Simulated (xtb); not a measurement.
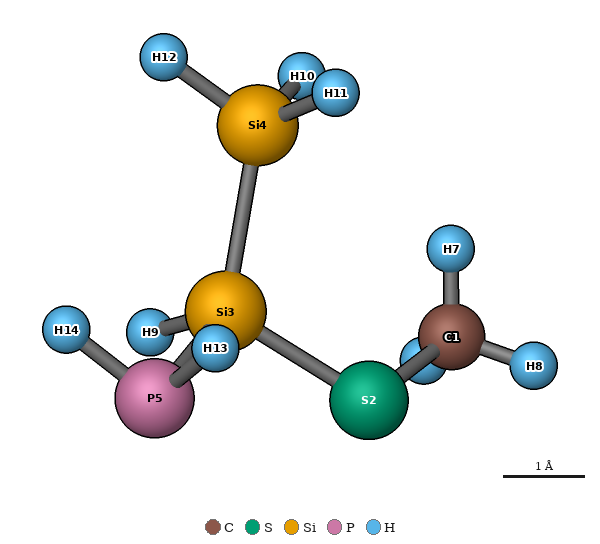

The input geometry (ball-and-stick view, seen at a tilt; atoms are numbered from 1 in the order of the input). Bond lengths as drawn: C–H 1.09 Å, C–S 1.83 Å, H–P 1.40 Å, H–Si 1.46 to 1.47 Å, P–Si 2.23 Å, Si–Si 2.34 Å and S–Si 2.10 Å.

# Molecular dynamics of CH$_{9}$PSSi$_{2}$ (part 1 of 2)

The run: molecular dynamics of CH$_{9}$PSSi$_{2}$, SMILES CS[SiH]([SiH3])P. Method and program: GFN1-xTB (xtb 6.7.1).

The starting geometry was optimised with GFN1-xTB.

### Input file (struc.tmol)
```
$coord
     -3.973470430467      2.452770023458      1.327211349108  c
     -0.711425194138      3.388392325021      0.705264686972  s
      1.104148077358      0.544959219820     -1.384545639730  si
      0.220115298996     -3.488604501410      0.185363235565  si
      5.034721724795      2.058384181249     -1.446774321013  p
     -5.157157080410      2.854903742778     -0.302866405994  h
     -4.118317937919      0.457332619421      1.807447449160  h
     -4.600216996960      3.580747547247      2.924615739516  h
      0.275767733367      0.604712359880     -4.044202879312  h
     -2.416714049000     -4.319781640066      0.067104174685  h
      0.850074399902     -3.799143195470      2.862330366448  h
      1.563238142074     -5.579302999390     -1.027784244661  h
      5.764458365081      1.255420653634      0.959451747995  h
      6.164759050060     -0.010771438910     -2.632615258739  h
$end
```

### File xtb.inp
```
$md
   temp=500
   time=0.2
   step=1
   dump=20
   hmass=1
   shake=0
   nvt=false
$end
```

Launch command:
```bash
xtb struc.tmol --md --gfn 1 --input xtb.inp --parallel 1 > run.log
```

### Log
```
* xtb version 6.7.1
   ID    Z sym.   atoms
    1    6 c      1
    2   16 s      2
    3   14 si     3, 4
    4   15 p      5
    5    1 h      6-14

           -------------------------------------------------
          |                Calculation Setup                |
           -------------------------------------------------

          program call               : xtb struc.tmol --md --gfn 1 --input xtb.inp --parallel 1
          coordinate file            : struc.tmol
          omp threads                :                     1

           -------------------------------------------------
          |                 G F N 1 - x T B                 |
           -------------------------------------------------

      * Hamiltonian:
        H0-scaling (s, p, d)           1.850000    2.250000    2.000000
        zeta-weighting                 0.000000
      * Dispersion:
        s8                             2.400000
        a1                             0.630000
        a2                             5.000000
        s9                             0.000000
      * Repulsion:
        kExp                           1.500000
        rExp                           1.000000
      * Coulomb:
        alpha                          2.000000
        third order                    atomic
        anisotropic                    false
      * Halogen bond correction:
        rad-scale                      1.300000
        damping                        0.440000

          ...................................................
          :                      SETUP                      :
          :.................................................:
          :  # basis functions                  62          :
          :  # atomic orbitals                  58          :
          :  # shells                           32          :
          :  # electrons                        32          :
          :  # halogen bonds                     0          :
          :  max. iterations                   250          :
          :  Hamiltonian                  GFN1-xTB          :
          :  restarted?                      false          :
          :  GBSA solvation                  false          :
          :  PC potential                    false          :
          :  electronic temp.          300.0000000     K    :
          :  accuracy                    1.0000000          :
          :  -> integral cutoff          0.2500000E+02      :
          :  -> integral neglect         0.1000000E-07      :
          :  -> SCF convergence          0.1000000E-05 Eh   :
          :  -> wf. convergence          0.2000000E-04 e    :
          :  Broyden damping             0.4000000          :
          :  net charge                          0          :
          :  unpaired electrons                  0          :
          ...................................................

 iter      E             dE          RMSdq      gap      omega  full diag
   1    -17.1038455 -0.171038E+02  0.557E+00    3.69       0.0  T
   2    -17.1544472 -0.506017E-01  0.346E+00    4.26       1.0  T
   3    -17.1261517  0.282955E-01  0.206E+00    3.45       1.0  T
   4    -17.1835574 -0.574057E-01  0.377E-01    4.05       1.0  T
   5    -17.1848663 -0.130885E-02  0.101E-01    4.00       1.0  T
   6    -17.1850725 -0.206274E-03  0.203E-02    4.02       1.3  T
   7    -17.1850772 -0.469034E-05  0.689E-03    4.02       3.9  T
   8    -17.1850774 -0.144171E-06  0.268E-03    4.02      10.0  T
   9    -17.1850774 -0.114064E-07  0.657E-04    4.02      40.7  T
  10    -17.1850774 -0.293832E-08  0.146E-04    4.02     182.6  T
  11    -17.1850774 -0.142830E-09  0.602E-05    4.02     443.6  T

   *** convergence criteria satisfied after 11 iterations ***

         #    Occupation            Energy/Eh            Energy/eV
      -------------------------------------------------------------
         1        2.0000           -0.8642444             -23.5173
       ...           ...                  ...                  ...
        10        2.0000           -0.4701071             -12.7923
        11        2.0000           -0.4688828             -12.7590
        12        2.0000           -0.4668267             -12.7030
        13        2.0000           -0.4501577             -12.2494
        14        2.0000           -0.4314995             -11.7417
        15        2.0000           -0.4121345             -11.2147
        16        2.0000           -0.3963927             -10.7864 (HOMO)
        17                         -0.2484846              -6.7616 (LUMO)
        18                         -0.2394285              -6.5152
        19                         -0.2224777              -6.0539
        20                         -0.1971118              -5.3637
        21                         -0.1764375              -4.8011
       ...                                ...                  ...
        58                          1.6739920              45.5516
      -------------------------------------------------------------
                  HL-Gap            0.1479081 Eh            4.0248 eV
             Fermi-level           -0.3224387 Eh           -8.7740 eV

 SCC (total)                   0 d,  0 h,  0 min,  0.040 sec
 SCC setup                      ...        0 min,  0.000 sec (  0.445%)
 Dispersion                     ...        0 min,  0.000 sec (  0.190%)
 classical contributions        ...        0 min,  0.000 sec (  0.080%)
 integral evaluation            ...        0 min,  0.010 sec ( 25.685%)
 iterations                     ...        0 min,  0.011 sec ( 27.119%)
 molecular gradient             ...        0 min,  0.018 sec ( 45.616%)
 printout                       ...        0 min,  0.000 sec (  0.808%)

         :::::::::::::::::::::::::::::::::::::::::::::::::::::
         ::                     SUMMARY                     ::
         :::::::::::::::::::::::::::::::::::::::::::::::::::::
         :: total energy             -17.048526415448 Eh    ::
         :: gradient norm              0.000062547685 Eh/a0 ::
         :: HOMO-LUMO gap              4.024783929027 eV    ::
         ::.................................................::
         :: SCC energy               -17.185077378749 Eh    ::
         :: -> electrostatic           0.008244544480 Eh    ::
         :: repulsion energy           0.143471462022 Eh    ::
         :: dispersion energy         -0.006920498721 Eh    ::
         :: halogen bond corr.         0.000000000000 Eh    ::
         :: add. restraining           0.000000000000 Eh    ::
         :: total charge              -0.000000000000 e     ::
         :::::::::::::::::::::::::::::::::::::::::::::::::::::

           -------------------------------------------------
          |                Property Printout                |
           -------------------------------------------------

    * Orbital Energies and Occupations

         #    Occupation            Energy/Eh            Energy/eV
      -------------------------------------------------------------
         1        2.0000           -0.8642444             -23.5173
       ...           ...                  ...                  ...
         4        2.0000           -0.6380836             -17.3631
         5        2.0000           -0.5825768             -15.8527
         6        2.0000           -0.5410770             -14.7235
         7        2.0000           -0.5380413             -14.6408
         8        2.0000           -0.5127266             -13.9520
         9        2.0000           -0.5007002             -13.6247
        10        2.0000           -0.4701071             -12.7923
        11        2.0000           -0.4688828             -12.7590
        12        2.0000           -0.4668267             -12.7030
        13        2.0000           -0.4501577             -12.2494
        14        2.0000           -0.4314995             -11.7417
        15        2.0000           -0.4121345             -11.2147
        16        2.0000           -0.3963927             -10.7864 (HOMO)
        17                         -0.2484846              -6.7616 (LUMO)
        18                         -0.2394285              -6.5152
        19                         -0.2224777              -6.0539
        20                         -0.1971118              -5.3637
        21                         -0.1764375              -4.8011
        22                         -0.1677065              -4.5635
        23                         -0.1540151              -4.1910
        24                         -0.1381384              -3.7589
        25                         -0.1179193              -3.2087
        26                         -0.1095038              -2.9797
        27                         -0.0837118              -2.2779
       ...                                ...                  ...
        58                          1.6739920              45.5516
      -------------------------------------------------------------
                  HL-Gap            0.1479081 Eh            4.0248 eV
             Fermi-level           -0.3224387 Eh           -8.7740 eV

  Mulliken/CM5 charges         n(s)   n(p)   n(d)
     1c    -0.00353 -0.13544   1.011  2.993  0.000
     2s    -0.13151 -0.12873   1.888  4.250 -0.006
     3si    0.15684  0.03195   1.243  1.853  0.747
     4si    0.13838 -0.11668   1.335  2.092  0.435
     5p    -0.05786 -0.22509   1.744  3.266  0.049
     6h     0.03600  0.08904   0.964  0.000  0.000
     7h     0.03829  0.09255   0.962  0.000  0.000
     8h     0.03692  0.09033   0.963  0.000  0.000
     9h    -0.07199  0.01402   1.072  0.000  0.000
    10h    -0.07518  0.00960   1.075  0.000  0.000
    11h    -0.07611  0.00878   1.076  0.000  0.000
    12h    -0.07464  0.01032   1.075  0.000  0.000
    13h     0.04255  0.13008   0.957  0.000  0.000
    14h     0.04183  0.12927   0.958  0.000  0.000

Wiberg/Mayer (AO) data.
largest (>0.10) Wiberg bond orders for each atom
```

Timing: the xtb run behind this (14 atoms in its input) took 5.1 s of wall time on one thread of Intel Xeon at 2.7 GHz. The host was shared with other jobs, which can slow a run.
